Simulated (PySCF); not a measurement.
## Run report: Si2H5Cl (charge +2), spin–spin coupling calculation

- system: Si2H5Cl, charge +2
- method: KT2/6-31G* indirect spin-spin coupling, non-relativistic, gas phase (PySCF 2.14.0)

The run did not end well. The geometry comes from this level: GFN2-xTB, altered.

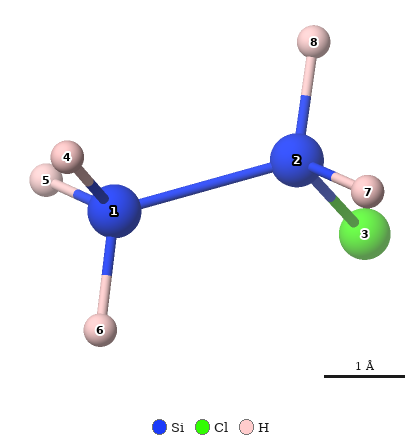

The input geometry (ball-and-stick view, seen at a tilt; atoms are numbered from 1 in the order of the input). Bond lengths as drawn: Cl–Si 2.09 Å, H–Si 1.51 Å and Si–Si 2.38 Å.

Input:
```
{"job": {"kind": "j", "xc": "KT2", "basis": "6-31G*", "scf": {"max_cycle": 82}}, "charge": 2, "multiplicity": 1}
Si     1.222116     0.145830     0.021545
Si    -1.127684    -0.242231     0.061144
Cl    -2.128873     1.137925    -1.150555
H      1.921678    -0.860769     0.901227
H      1.817072     0.014905    -1.359182
H      1.600179     1.515325     0.530086
H     -1.755431    -0.102222     1.426565
H     -1.539728    -1.599069    -0.456132
```

The first line tells a small driver script what to run in PySCF; the rest is the geometry in Å.

Machine: 1 CPU thread, shared host.

Run as:
```bash
OMP_NUM_THREADS=1 python <driver script> task.json out
```

What the program printed:
```
final grid: 62464 points
cycle   1  E = -1049.5029225679  dE =  9.989e-01  |g| = 5.434e-01  |ddm| = 2.357e+00
cycle   2  E = -1048.4702897635  dE =  1.033e+00  |g| = 1.584e+00  |ddm| = 3.008e+00
cycle   3  E = -1049.2071358155  dE = -7.368e-01  |g| = 6.894e-01  |ddm| = 2.523e+00
cycle   4  E = -1049.3567320623  dE = -1.496e-01  |g| = 6.296e-01  |ddm| = 2.025e+00
cycle   5  E = -1049.6102602555  dE = -2.535e-01  |g| = 2.634e-01  |ddm| = 2.233e+00
cycle   6  E = -1049.5235219667  dE =  8.674e-02  |g| = 3.589e-01  |ddm| = 2.072e+00
cycle   7  E = -1049.6437085818  dE = -1.202e-01  |g| = 1.307e-01  |ddm| = 2.016e+00
cycle   8  E = -1049.5575685825  dE =  8.614e-02  |g| = 3.303e-01  |ddm| = 1.904e+00
cycle   9  E = -1049.5529974083  dE =  4.571e-03  |g| = 3.475e-01  |ddm| = 1.822e+00
cycle  10  E = -1049.6471920497  dE = -9.419e-02  |g| = 8.305e-02  |ddm| = 8.896e-01
[... 62 cycles left out ...]
cycle  73  E = -1049.6462220374  dE = -4.465e-02  |g| = 9.695e-02  |ddm| = 1.711e+00
cycle  74  E = -1049.6080292736  dE =  3.819e-02  |g| = 2.110e-01  |ddm| = 1.467e+00
cycle  75  E = -1049.5671108601  dE =  4.092e-02  |g| = 3.159e-01  |ddm| = 1.310e+00
cycle  76  E = -1049.6329652791  dE = -6.585e-02  |g| = 1.441e-01  |ddm| = 8.526e-01
cycle  77  E = -1049.6461092615  dE = -1.314e-02  |g| = 9.114e-02  |ddm| = 1.142e+00
cycle  78  E = -1049.4776078731  dE =  1.685e-01  |g| = 4.484e-01  |ddm| = 1.846e+00
cycle  79  E = -1049.6262231984  dE = -1.486e-01  |g| = 1.608e-01  |ddm| = 1.594e+00
cycle  80  E = -1049.6186442564  dE =  7.579e-03  |g| = 1.734e-01  |ddm| = 1.945e+00
cycle  81  E = -1049.5977730796  dE =  2.087e-02  |g| = 2.269e-01  |ddm| = 1.074e+00
cycle  82  E = -1049.6387382850  dE = -4.097e-02  |g| = 1.173e-01  |ddm| = 1.837e+00
SCF not converged, last energy = -1049.6387382850
```

What the run reported:

- outcome: not converged
- total energy: −1049.638738 hartree
- HOMO: −19.44 eV
- LUMO: −19.40 eV
- wall time: 18 s
- peak memory: 0.41 GiB

What went wrong:

Some settings of this run were drawn to be unusual or wrong. The run did not converge. At least one of its steps failed, so the values that rest on that step are not results.

Hardware used: one thread of Intel Xeon Platinum 8488C. The machine was shared with other jobs.
